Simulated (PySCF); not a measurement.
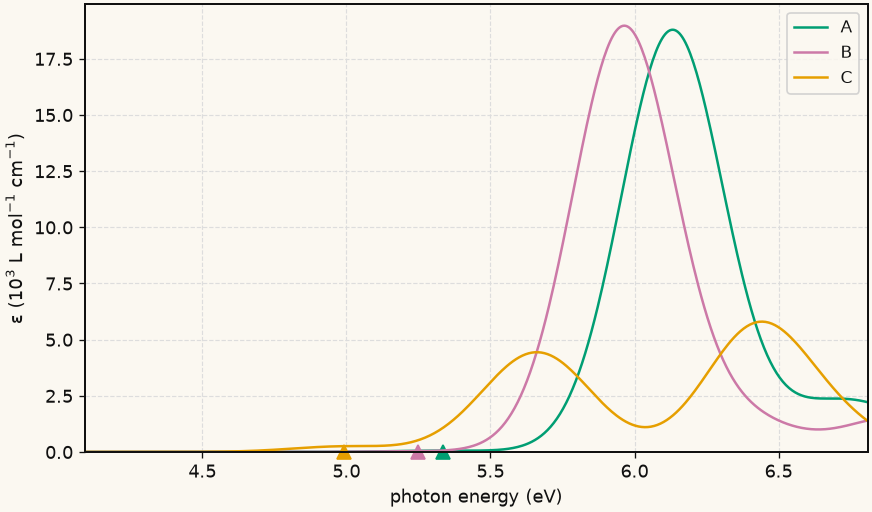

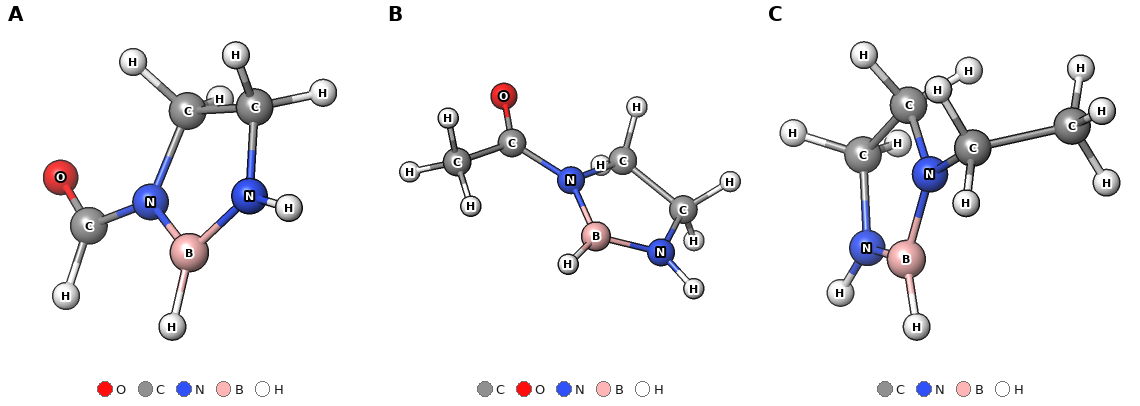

Related molecules: A is C₃H₇BN₂O, SMILES O=CN1BNCC1; B is C₄H₉BN₂O, SMILES CC(=O)N1BNCC1; C is C₄H₁₁BN₂, SMILES CCN1BNCC1. Vertical TDDFT absorption, B3LYP/def2-SVPD in PySCF, at a GFN2-xTB geometry (no frequency check); Gaussians of 1/e half-width 0.25 eV, triangles mark S1, and the range ends where the computed states of one molecule run out.

How does the lowest singlet move?

A: 5.33 eV (f = 0.001, mainly HOMO−1 → LUMO (91 %)); B: 5.25 eV (f = 0.000, mainly HOMO−1 → LUMO (92 %)); C: 4.99 eV (f = 0.004, mainly HOMO → LUMO (98 %)). From A to B it shifts 0.08 eV to the red. From A to C it shifts 0.34 eV to the red; the leading orbital pair differs.

And the brightest state of each within the range drawn?

A: S3 at 6.13 eV, f = 0.29; B: S3 at 5.96 eV, f = 0.29; C: S5 at 6.41 eV, f = 0.06.

Limits of at least one run: core orbitals are frozen in the response; one conformer of a flexible molecule; states above the negative HOMO energy depend on the basis; the tight-binding geometry is rougher than a DFT one and adds to the error.

Time and hardware: 3 timed runs behind this (TDDFT B3LYP/def2-SVPD; inputs of 14 to 18 atoms) took 51 to 84 s of wall time each, on one thread of Arm Neoverse N1. The hosts were shared with other jobs, which can slow a run.
